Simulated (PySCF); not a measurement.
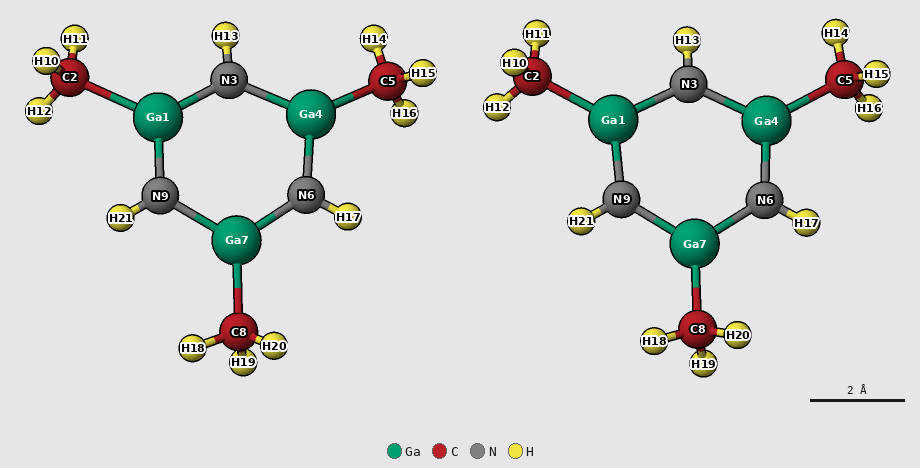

Two geometries of C₃H₁₂Ga₃N₃, drawn at one scale. One is the start of a relaxation, the other its converged end. The picture is a ball-and-stick view, seen at a tilt.

These are results of PBE0-D3(BJ)/def2-SVP geometry optimisation, gas phase (PySCF 2.14.0, density-fitted response routines), not measurements. 

### Which one is relaxed?

The right one is the relaxed one. The start comes from GFN2-xTB. Its atoms were then displaced at random by about 0.03 Å. The largest moves after the best rigid fit, 0.30 Å, are those of H17 and H20. By element the largest moves are H 0.30 Å, N 0.29 Å, Ga 0.26 Å, C 0.16 Å. Among the contacts that change: Ga1–C2 2.121 → 1.964 Å, C8–H20 1.014 → 1.101 Å, C5–H16 1.017 → 1.101 Å, N3–Ga4 1.897 → 1.836 Å. Among the angles between lasting bonds that change: N3–Ga1–N9 120.1° → 113.3°, Ga1–N9–Ga7 120.5° → 126.7°, Ga7–C8–H20 116.2° → 111.0°. The energy falls by 85.3 kJ/mol in 7 geometry steps.

The PBE0-D3(BJ)/def2-SVP geometry optimisation behind this (21 atoms in its input) needed 1.9 min of wall time on 2 threads of AMD EPYC 9R45, with a peak memory of 1.8 GiB. The host was shared with other jobs.
